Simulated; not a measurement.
## Electronic structure of C₄H₁₀GeO (SMILES CC(C)(C)[O][GeH]) in real space

The calculation's input:

```
crystal:
  periodic: [false, false, false]
  atoms:
    - {symbol: C, position_ang: [-0.385912, -1.036236, 0.879354]}
    - {symbol: C, position_ang: [0.211730, 0.083459, 0.040697]}
    - {symbol: C, position_ang: [1.707205, -0.122255, -0.136699]}
    - {symbol: C, position_ang: [-0.479202, 0.175640, -1.311477]}
    - {symbol: O, position_ang: [0.076155, 1.330194, 0.736269]}
    - {symbol: Ge, position_ang: [-1.351602, 2.224417, 1.291750]}
    - {symbol: H, position_ang: [-0.249003, -2.001926, 0.387508]}
    - {symbol: H, position_ang: [-1.457272, -0.877697, 1.023211]}
    - {symbol: H, position_ang: [0.100838, -1.076006, 1.856530]}
    - {symbol: H, position_ang: [2.135676, 0.701244, -0.711243]}
    - {symbol: H, position_ang: [1.911266, -1.057864, -0.662838]}
    - {symbol: H, position_ang: [2.201534, -0.154578, 0.836154]}
    - {symbol: H, position_ang: [-0.059150, 0.998939, -1.893800]}
    - {symbol: H, position_ang: [-0.345050, -0.749123, -1.877191]}
    - {symbol: H, position_ang: [-1.551303, 0.342675, -1.183713]}
    - {symbol: H, position_ang: [-2.488909, 1.196618, 0.769890]}
basis:
  gaussian: {orbitals: def2-TZVPP}
hamiltonian: {xc: pbe0, dispersion: d4}
output: {orbitals: {seedname: orbitals}}
```

Launched as:

```sh
dft run in.yaml --threads 4 --pin off --events-out ev --progress --plain --max-ram 11315MiB
```

Geometry: PBE0-D4/def2-TZVP.

These are results of RKS PBE0-D4/def2-TZVPP, not measurements.

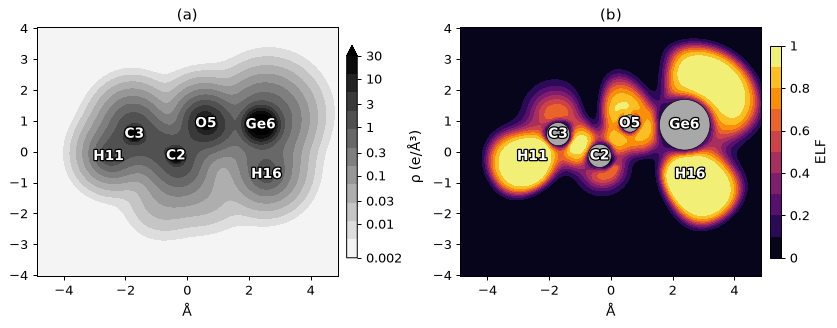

Figure 1. (a) electron density; (b) ELF on the plane of atoms C2, O5 and Ge6. Grey discs cover the atomic cores in the ELF map.

Interpret the plot.

- Atoms in the plane: C, O, Ge and H.
- C–O (1.43 Å): the density is about 1.9 e/Å³ at the midpoint, with its minimum of 1.7 e/Å³ about 0.5 Å from C; the ELF peaks at about 0.85 between the atoms; a shared but strongly polarised pair.
- C–C (1.52 Å): ρ at the midpoint is about 1.7 e/Å³; the ELF peaks at about 0.95 between the atoms, as expected for a covalent bond.
- Ge–O (1.77 Å): ρ is about 0.96 e/Å³ halfway; the ELF peaks at about 0.85 in the valence shell of O, 0.6 Å from its nucleus, and is about 0.30 at the midpoint.
- C–H (1.09 Å): ρ at the midpoint is about 2 e/Å³; the ELF climbs to about 1 towards the hydrogen, as it does in any bond to H; an ordinary covalent bond to hydrogen.
- Ge–H (1.62 Å): ρ is about 0.89 e/Å³ halfway; the ELF climbs to about 1 towards the hydrogen.
- The ELF also peaks beside O5, away from the bonds: lone-pair regions.

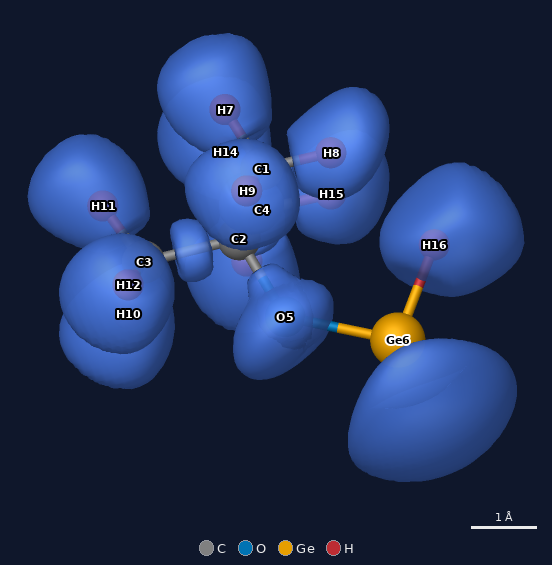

Figure 2. Isosurface of the electron localisation function at 0.75 (blue), seen from one side. Only the valence region is drawn (cores and ρ < 0.01 e/Å³ removed).

Where are the electrons localised?

At this value the surface marks out three regions between bonded C–C atoms (shared pairs), ten regions around hydrogen nuclei, one region on O in which the atom's valence shell and bonds are merged and one lobe on Ge, pointing away from the bonds (lone pairs).

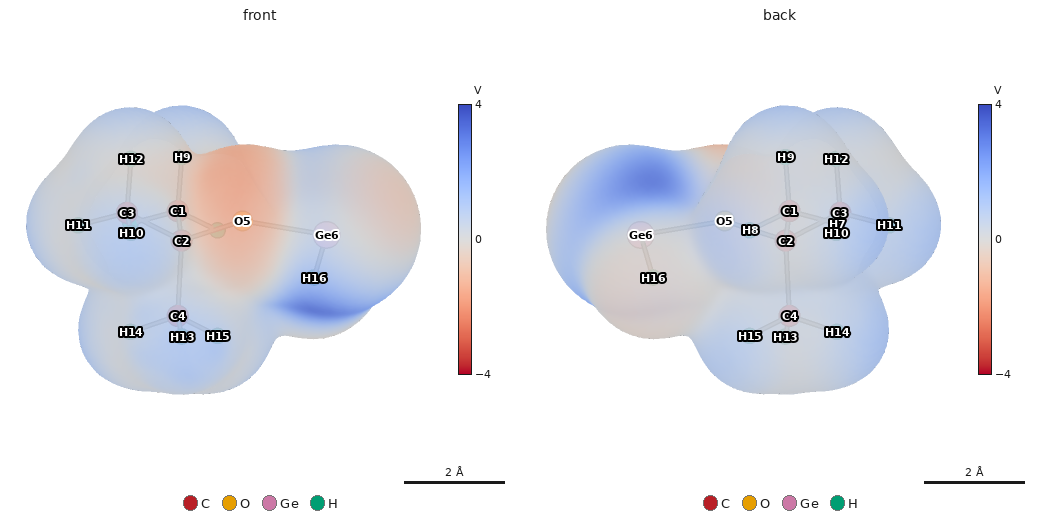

Figure 3. The electrostatic potential painted on the density surface at 0.004 e/bohr³, seen from the front and from behind; the colour scale runs from red (negative) to blue (positive).

Describe the electrostatic potential map.

The most negative region (about −1.5 V) lies over O5, the most positive (about +3.0 V) over Ge6. O5 is a likely acceptor of a hydrogen bond.

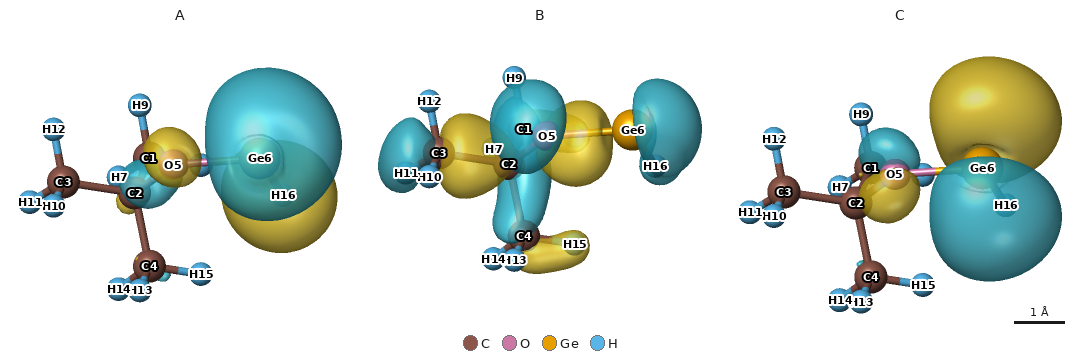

Figure 4. Three frontier orbitals at ±0.1 Å⁻³ᐟ² (yellow and cyan are the two phases), in no order.

Order the three orbitals by energy and name them.

B is the HOMO−1 (−8.19 eV). Its weight (Hirshfeld) is mainly on O5 (about 40 %), Ge6 (about 15 %), C3 (about 10 %) and C2 (about 10 %). A is the HOMO (−6.71 eV). By Hirshfeld shares it lies mainly on Ge6 (about 65 %) and H16 (about 25 %). C is the LUMO (−2.10 eV). Its weight (Hirshfeld) is mainly on Ge6 (about 80 %) and O5 (about 10 %).

What is the HOMO–LUMO gap?

4.61 eV between the orbital energies.

Run time: the PBE0-D4/def2-TZVPP single point behind this (16 atoms in its input) took 11 s of wall time on 4 threads of Intel Xeon 6975P-C. The host was shared, so the time is rough. The program was a development build.
